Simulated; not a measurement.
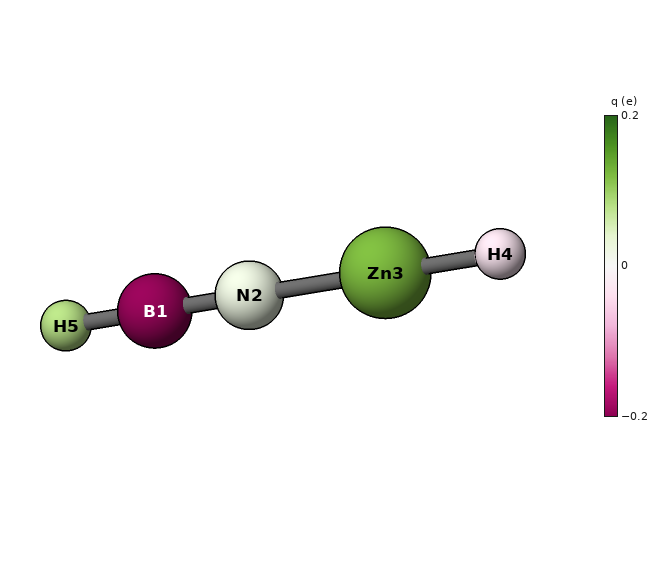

Atoms are coloured by their Mulliken charges. The geometry was computed by an optimisation with PBE0-D4/def2-TZVP. No frequency run is at hand to confirm it as a minimum. Level of theory: RKS PBE0-D4/def2-TZVP.

Give the Mulliken charges atom by atom.

| atom | value (e) |
| --- | --- |
| B1 | −0.19 |
| N2 | 0.02 |
| Zn3 | 0.12 |
| H4 | −0.03 |
| H5 | 0.08 |

Mulliken values depend strongly on the basis set and can even reverse the polarity of a bond.

The PBE0-D4/def2-TZVP run behind this (5 atoms in its input) took 12 s of wall time on 2 threads of Arm Neoverse V1. The host was shared with other jobs. The program was a development build.
